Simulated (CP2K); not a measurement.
# CH4ClNSi (SMILES Cl[SiH]1CN1) at GFN2-xTB

What is the vertical ionisation energy of CH4ClNSi at GFN2-xTB? 

Program for the calculation: CP2K 2026.2.

3 further runs of the same task are left out: 3 set aside as unsound or not needed.

## Step 1: Starting point

CH4ClNSi has 8 atoms, charge 0, and is taken as a singlet. SMILES: `Cl[SiH]1CN1`. Geometry: relaxed at GFN2-xTB.

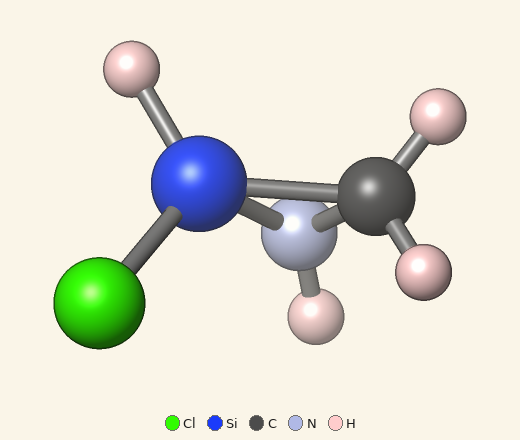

Viewed from a chosen angle; chlorine green, silicon blue, carbon dark grey, nitrogen light blue, hydrogen pink.

## Step 2: Energy and gradient at GFN2-xTB

molecule.xyz

```xyz
8

Cl    -2.321850     1.099720    -0.426890
Si    -0.383620     0.607990    -0.672060
C      0.596700    -0.032010     0.780870
N      0.258490    -0.951590    -0.343600
H      0.228760     1.227610    -1.818600
H      1.664060     0.109410     0.893540
H      0.102820    -0.209480     1.729270
H     -0.145360    -1.851650    -0.142540
```

qs.inp

```
&GLOBAL
    PROJECT_NAME qs
    RUN_TYPE ENERGY_FORCE
    PRINT_LEVEL MEDIUM
&END GLOBAL

&FORCE_EVAL
    METHOD Quickstep
    &DFT
        &QS
            METHOD XTB
            EPS_DEFAULT 1.0E-10
            &XTB
                GFN_TYPE TBLITE
                &TBLITE
                    METHOD GFN2
                &END TBLITE
                CHECK_ATOMIC_CHARGES F
            &END XTB
        &END QS
        &POISSON
            PERIODIC NONE
            POISSON_SOLVER ANALYTIC
        &END POISSON
        &SCF
            SCF_GUESS ATOMIC
            EPS_SCF 1.0E-06
            MAX_SCF 150
            ADDED_MOS 8
            &DIAGONALIZATION
                ALGORITHM STANDARD
            &END DIAGONALIZATION
            &MIXING
                METHOD DIRECT_P_MIXING
                ALPHA 0.4
            &END MIXING
        &END SCF
        &PRINT
            &MOMENTS
                PERIODIC F
                REFERENCE COM
                MAX_MOMENT 1
            &END MOMENTS
            &MO ON
                ENERGIES T
                OCCUPATION_NUMBERS T
                NDIGITS 6
                &EACH
                    QS_SCF 0
                &END EACH
                ADD_LAST NUMERIC
            &END MO
            &HIRSHFELD OFF
            &END HIRSHFELD
        &END PRINT
    &END DFT
    &SUBSYS
        &CELL
            ABC 16 15.1 15.5
            PERIODIC NONE
        &END CELL
        &TOPOLOGY
            COORD_FILE_NAME molecule.xyz
            COORD_FILE_FORMAT XYZ
            &CENTER_COORDINATES
            &END CENTER_COORDINATES
        &END TOPOLOGY
    &END SUBSYS
    &PRINT
        &FORCES ON
        &END FORCES
    &END PRINT
&END FORCE_EVAL
```

Launch:

```
$ OMP_NUM_THREADS=1 cp2k.psmp qs.inp > qs.out
```

The log of the run, shortened:

```text
CP2K| version string:                                       CP2K version 2026.2
[...]
 GLOBAL| Method name                                                        CP2K
[...]
 GLOBAL| Run type                                                   ENERGY_FORCE
[...]
                             - Atoms:                                          8
[...]
                             - Spherical basis functions:                     30
[...]
 Number of electrons:                                                         24
[...]
  *** SCF run converged in    24 steps ***
[...]
  Fermi energy:                                                -0.24024939774222
[...]
 TB_DIPOLE| Moment [Debye]          1.04066578       0.34232089      -0.42823088
 TB_DIPOLE| Derivative [a.u.]       0.00000000       0.00000000       0.00000000
[...]
 ENERGY| Total FORCE_EVAL ( QS ) energy [hartree]            -13.378589905676820
 FORCES| Atomic forces [hartree/bohr]
 FORCES|   Atom     x               y               z               |f|
 FORCES|      1  5.29093911E-05 -3.03298495E-05 -1.55695689E-06   6.10059633E-05
 FORCES|      2 -4.61062867E-05 -1.12705773E-04  4.40777438E-05   1.29503777E-04
 FORCES|      3 -9.54042901E-05 -4.63892776E-05 -1.19488252E-04   1.59785437E-04
 FORCES|      4  5.04527062E-05  3.10953164E-04  9.73190119E-05   3.29709472E-04
 FORCES|      5  4.28619831E-05  3.71133978E-05 -6.63422372E-05   8.72688165E-05
 FORCES|      6  3.22853630E-05 -1.92017235E-05 -1.32136798E-06   3.75871902E-05
 FORCES|      7  2.82309083E-05 -2.79868387E-05  3.73599976E-05   5.45528803E-05
 FORCES|      8 -6.52297751E-05 -1.11453100E-04  9.95206028E-06   1.29521274E-04
 FORCES| Sum    -3.18755439E-17  1.03243152E-16 -7.47150822E-17
 FORCES| Total atomic force                                       1.31367965E-16
[...]
```

Wall time 0.3 s (1 thread of Arm Neoverse V1, shared host).

## Step 3: The doublet cation at the same level

molecule.xyz is that of step 2.

job.inp

```
&FORCE_EVAL
   METHOD Quickstep
   &DFT
      CHARGE 1
      MULTIPLICITY 2
      LSD T
      &QS
         METHOD XTB
         EPS_DEFAULT 1.0E-10
         &XTB
            GFN_TYPE TBLITE
            &TBLITE
               METHOD GFN2
            &END TBLITE
            CHECK_ATOMIC_CHARGES F
         &END XTB
      &END QS
      ! cluster boundary conditions
      &POISSON
         PERIODIC NONE
         POISSON_SOLVER ANALYTIC
      &END POISSON
      ! SCF settings
      &SCF
         SCF_GUESS ATOMIC
         EPS_SCF 1.0E-06
         MAX_SCF 150
         ADDED_MOS 2
         &DIAGONALIZATION
            ALGORITHM STANDARD
         &END DIAGONALIZATION
         &MIXING
            METHOD DIRECT_P_MIXING
            ALPHA 0.4
         &END MIXING
         &SMEAR ON
            METHOD FERMI_DIRAC
            ELECTRONIC_TEMPERATURE [K] 300
         &END SMEAR
      &END SCF
      &PRINT
         &MOMENTS
            PERIODIC F
            REFERENCE COM
            MAX_MOMENT 1
         &END MOMENTS
         &MO ON
            ENERGIES T
            OCCUPATION_NUMBERS T
            NDIGITS 6
            &EACH
               QS_SCF 0
            &END EACH
            ADD_LAST NUMERIC
         &END MO
         &HIRSHFELD OFF
         &END HIRSHFELD
      &END PRINT
   &END DFT
   &SUBSYS
      ! vacuum box
      &CELL
         ABC [angstrom] 16 15.1 15.5
         PERIODIC NONE
      &END CELL
      &TOPOLOGY
         COORD_FILE_NAME molecule.xyz
         COORD_FILE_FORMAT XYZ
         &CENTER_COORDINATES
         &END CENTER_COORDINATES
      &END TOPOLOGY
   &END SUBSYS
   ! extra output
   &PRINT
      &FORCES ON
      &END FORCES
   &END PRINT
&END FORCE_EVAL
&GLOBAL
   PROJECT_NAME job
   RUN_TYPE ENERGY_FORCE
   PRINT_LEVEL MEDIUM
&END GLOBAL
```

Launch:

```
$ OMP_NUM_THREADS=1 cp2k.psmp -i job.inp > job.out 2>&1
```

The log of the run, shortened:

```text
CP2K| version string:                                       CP2K version 2026.2
[...]
 GLOBAL| Method name                                                        CP2K
[...]
 GLOBAL| Run type                                                   ENERGY_FORCE
[...]
                             - Atoms:                                          8
[...]
                             - Spherical basis functions:                     30
[...]
 Number of electrons:                                                         12
[...]
  *** SCF run converged in    27 steps ***
[...]
  Fermi energy:                                                -0.60371405335051
[...]
 TB_DIPOLE| Moment [Debye]          3.56565132      -1.03888758       0.43158555
 TB_DIPOLE| Derivative [a.u.]       0.00000000       0.00000000       0.00000000
[...]
 ENERGY| Total FORCE_EVAL ( QS ) energy [hartree]            -12.898547007217887
 FORCES| Atomic forces [hartree/bohr]
 FORCES|   Atom     x               y               z               |f|
 FORCES|      1  1.58595198E-02 -5.87779396E-03  8.09972371E-04   1.69330707E-02
 FORCES|      2 -4.33943404E-02  3.68971649E-02 -4.14983296E-02   7.04739733E-02
 FORCES|      3  9.69549520E-03 -4.54666296E-02  4.15332177E-03   4.66740518E-02
 FORCES|      4  1.54478462E-02  1.24689882E-02  3.35764006E-02   3.90062341E-02
 FORCES|      5  6.17865857E-03 -4.53634143E-04  2.89758759E-03   6.83941661E-03
 FORCES|      6  8.39805665E-04  1.13814551E-02 -5.01613604E-03   1.24661307E-02
 FORCES|      7  1.40326452E-03 -4.53882632E-03  2.74964214E-03   5.48913723E-03
 FORCES|      8 -6.03024950E-03 -4.41072427E-03  2.32754118E-03   7.82533357E-03
 FORCES| Sum    -2.01227923E-16  7.80625564E-18  2.08166817E-17
 FORCES| Total atomic force                                       2.02452337E-16
[...]
```

It took 0.34 s on 1 thread of Arm Neoverse V1, shared host.

## Step 4: Summary of results

Level: GFN2-xTB.

```
                                                   quantity         value
                             singlet CH4ClNSi: total energy  -13.37859 Eh
singlet CH4ClNSi: dipole moment (from atomic charges alone)        1.18 D
                              singlet CH4ClNSi: HOMO energy      -9.85 eV
                              singlet CH4ClNSi: LUMO energy      -5.64 eV
                            singlet CH4ClNSi: HOMO–LUMO gap       4.20 eV
                 singlet CH4ClNSi: largest force on an atom    0.017 eV/Å
                               doublet cation: total energy  -12.89855 Eh
         doublet cation: HOMO energy (highest over α and β)     -16.60 eV
          doublet cation: LUMO energy (lowest over α and β)     -16.25 eV
                   doublet cation: largest force on an atom    3.624 eV/Å
         vertical ionisation energy (to the doublet cation)     13.063 eV
```

What this shows: Removing an electron at fixed nuclei costs 13.06 eV (301 kcal/mol). xTB total energies overstate such differences by several eV unless an empirical shift is taken off; none is applied here. The dipole (singlet CH4ClNSi) comes from point charges on the atoms alone, without atomic dipoles, so it is partial.
